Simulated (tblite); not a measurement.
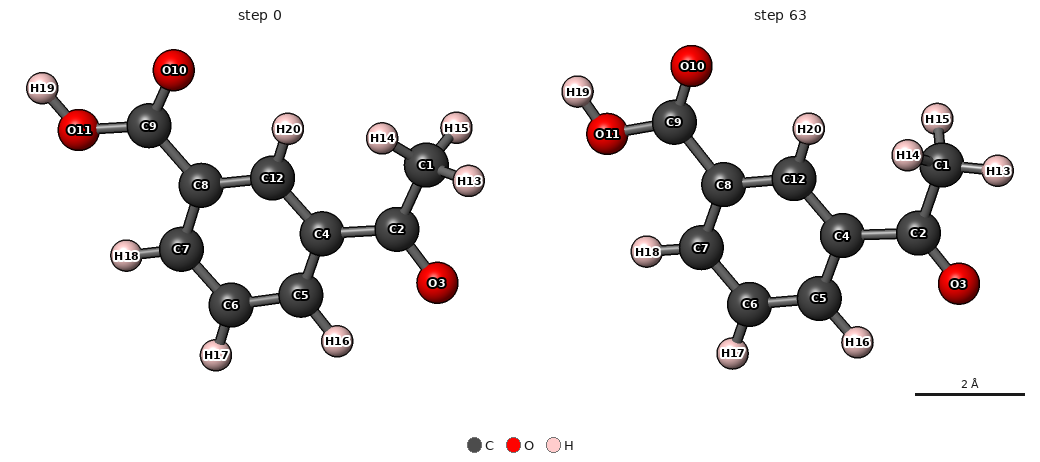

The structure of C$_{9}$H$_{8}$O$_{3}$ before (left) and after (right) a relaxation, at one scale.

A ball-and-stick model, seen at a tilt.

Computed with GFN2-xTB geometry optimisation, gas phase (tblite). 

Summarise the run.

Answer. H15 moves most after the best rigid fit: 0.74 Å. By element the largest moves are H 0.74 Å, O 0.17 Å, C 0.12 Å. Near-neighbour distances that change, for instance: C9–O10 1.277 → 1.206 Å, O11–H19 1.034 → 0.970 Å, C2–O3 1.255 → 1.210 Å, C1–H13 1.132 → 1.087 Å. Bond angles that change, for instance: C9–O11–H19 121.8° → 109.7°, C8–C9–O10 115.0° → 124.4°, C8–C9–O11 122.3° → 113.5°. Groups turn about C1–C2 by about 30°. The energy falls by 81.8 kJ/mol in 63 geometry steps. The run took 0.47 s on 1 thread of Intel(R) Xeon(R) 6975P-C (shared host).
